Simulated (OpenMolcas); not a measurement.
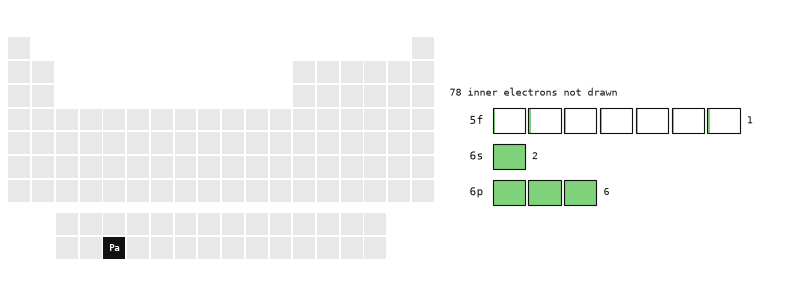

Left, the place of protactinium in the periodic table; right, the outer shells of the leading configuration of the lowest level: a box for each of the 2l + 1 orbitals, shaded by the share of the shell that is filled, with the electron count at the right.

**Run report: Pa⁴⁺ complex, multiconfigurational calculation**

System: Pa⁴⁺ with 6 ligands (Cl; octahedron, 2.471 Å), embedded in Cs2ZrCl6 by model potentials and point charges, whose field is part of the energies.
Method: state-averaged SS-CASPT2, IPEA shift 0.25, imaginary shift 0.1 hartree, closed shells 6s 6p of the metal and the valence shells of the ligands correlated, active space 1 electron in the shell 5f, basis ANO-RCC-VDZP on the metal and ANO-RCC-VDZP on the ligands, DKH2 scalar Hamiltonian, spin-orbit coupling by RASSI with atomic mean-field integrals (OpenMolcas).

## Input
```
&GATEWAY
Basis set
Pa.ANO-RCC-VDZP.
Pa1 0.0 0.0 0.0 Angstrom
End of basis
Basis set
Cl.ANO-RCC-VDZP.
L1 2.471000 0.000000 0.000000 Angstrom
L2 0.000000 2.471000 0.000000 Angstrom
L3 0.000000 0.000000 2.471000 Angstrom
End of basis
Basis set
Cs.EMB-AIMP.Seijo.0s.0s.ECP.Cs2ZrCl6.
PseudoCharge
* 4 symmetry-unique lattice sites within 7.6 angstrom
End of basis
Basis set
Cl.EMB-AIMP.Seijo.0s.0s.ECP.Cs2ZrCl6.
PseudoCharge
* 12 symmetry-unique lattice sites within 7.6 angstrom
End of basis
Basis set
Zr.EMB-AIMP.Seijo.0s.0s.ECP.Cs2ZrCl6.
PseudoCharge
* 6 symmetry-unique lattice sites within 7.6 angstrom
End of basis
Symmetry
XYZ
AngMom=0.0 0.0 0.0
AMFI
RICD
XField
1385 Angstrom 0
* Evjen-weighted lattice charges
&SEWARD
&RASSCF
FileOrb=start.orb
Symmetry=2
Spin=2
nActEl=1 0 0
Inactive=48 49
Ras2=0 7
CIRoot=7 7 1
SDav=7
CIMx=300
Iter=150 100
PrWF=0.3
OrbListing=Nothing
MaxOrb=0
LevShft=1.0
>>> COPY $Project.JobIph JOB001
&RASSI
NrOfJobIphs=1 7
1 2 3 4 5 6 7
IphNames
JOB001
EJob
SpinOrbit
DIPRint=1.0
SOCoupling=1000.0
Subsets=2
Property=9
'ANGMOM' 1 'ANGMOM' 2 'ANGMOM' 3 'MLTPL  1' 1 'MLTPL  1' 2 'MLTPL  1' 3
'AMFI' 1 'AMFI' 2 'AMFI' 3
SOProperty=3
'ANGMOM' 1 'ANGMOM' 2 'ANGMOM' 3
>>> COPY JOB001 $Project.JobIph
&CASPT2
Multistate=7 1 2 3 4 5 6 7
NoMult
Frozen=35 34
IPEA=0.25
Imaginary=0.1
MaxIter=60
WThr=0.0 0.3 0.05
PrWF=0.5
NoMix
```

The file start.orb holds starting orbitals from an earlier step. A driver script formed the levels outside the program, from RASSI's spin-orbit matrix and the CASPT2 energies (for multi-state variants, the effective Hamiltonian), averaged over the components of each term or state. The log and the time are those of the CASPT2 step.

Hardware: 1 thread of Arm Neoverse V1, 24 GiB of memory available, shared host.

Command:
```bash
OMP_NUM_THREADS=1 MOLCAS_MEM=2457 MOLCAS_PROJECT=a pymolcas a.inp > a.log  # once for each step of the input, in one work folder
```

## Output (extracts)
```
--- CASPT2 ---
Orbital specifications:
      -----------------------

      Symmetry species                           1   2
                                                ag  au
      Frozen orbitals                           35  34
      Inactive orbitals                         13  15
      Active orbitals                            0   7
      Secondary orbitals                        48  40
      Deleted orbitals                           0   0
      Number of basis functions                 96  96
Type of calculation                        SS-CASPT2
      Fock operator                              state-specific
      IPEA shift                                 0.25
      Real shift                                 0.00
      Imaginary shift                            0.10
      The input orbitals will be transformed to quasi-canonical
Reference energy:      -29943.8545522869
      E2 (Non-variational):      -1.2122807947
      Shift correction:          -0.0021398871
      E2 (Variational):          -1.2144206818
      Total energy:          -29945.0689729686
      Residual norm:              0.0000001484
      Reference weight:           0.67036
      Contributions to the CASPT2 correlation energy
      Active & Virtual Only:         -0.0000000003
      One Inactive Excited:          -0.0497516828
      Two Inactive Excited:          -1.1625291115
Reference energy:      -29943.8457835387
      E2 (Non-variational):      -1.2139736213
      Shift correction:          -0.0021631367
      E2 (Variational):          -1.2161367580
      Total energy:          -29945.0619202967
      Residual norm:              0.0000003236
      Reference weight:           0.66952
      Contributions to the CASPT2 correlation energy
      Active & Virtual Only:          0.0000000001
      One Inactive Excited:          -0.0539688877
      Two Inactive Excited:          -1.1600047338
::    CASPT2 Root  1     Total energy: -29945.06897297
::    CASPT2 Root  2     Total energy: -29945.06192030
::    CASPT2 Root  3     Total energy: -29945.06178547
::    CASPT2 Root  4     Total energy: -29945.06193221
::    CASPT2 Root  5     Total energy: -29945.04505214
::    CASPT2 Root  6     Total energy: -29945.04505281
::    CASPT2 Root  7     Total energy: -29945.04505220
```

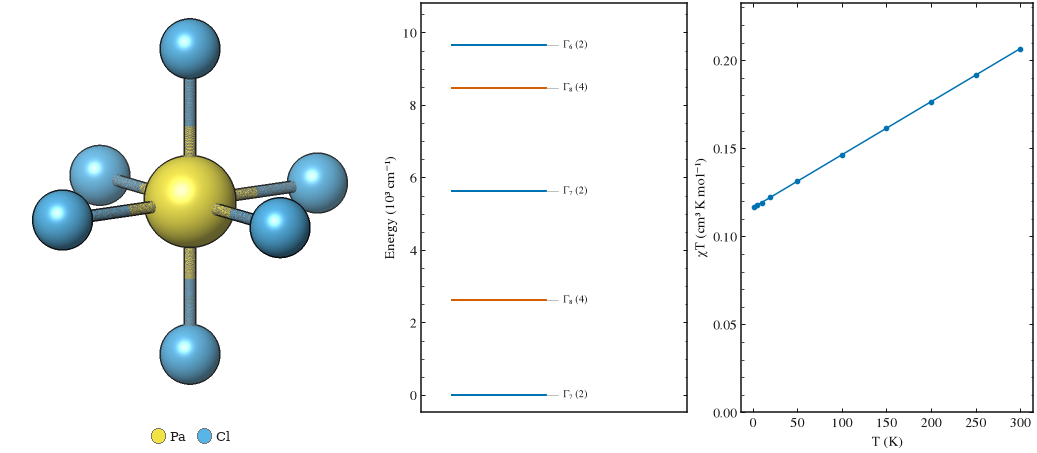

Pa⁴⁺ (5f) as a dopant in Cs₂ZrCl₆, a cluster with its 6 nearest Cl⁻ at 2.471 Å (octahedron) embedded in model potentials and point charges; the geometry was set, not optimised, and its levels and susceptibility. Labels give the representation in O, Td, D4 or D3 as the site allows (double group for half-integer spin) where it could be assigned and, in brackets, the degeneracy; spin-free states, where drawn, share the zero of the spin-orbit levels. Powder susceptibility by Van Vleck's formula. The ground level is Γ₇, a Kramers doublet, 100 % from states of spin multiplicity 2. Its principal g values are 1.11, 1.11 and 1.11, isotropic. The next level lies at 2,610 cm⁻¹ (Γ₈). The lowest J multiplet spreads over 2,610 cm⁻¹. χT is 0.117 cm³ K mol⁻¹ at 2 K and 0.207 at 300 K, an effective moment of 1.29 μB.

## Key numbers

```tsv
quantity	value
outcome	converged
energy of the lowest spin-free term	−29945.06897 hartree
energy of the lowest spin-orbit level	−29945.08005 hartree
CASPT2 correlation energy	−1.2144 hartree
largest spread among components of a term	32.2 cm⁻¹
lowest reference weight	0.669
wall time	43 s
peak memory	1.3 GiB
```

## Remarks

Limits: covalent bonds, ligand orbitals missing from the active space; the geometry is set by hand, with no relaxation.
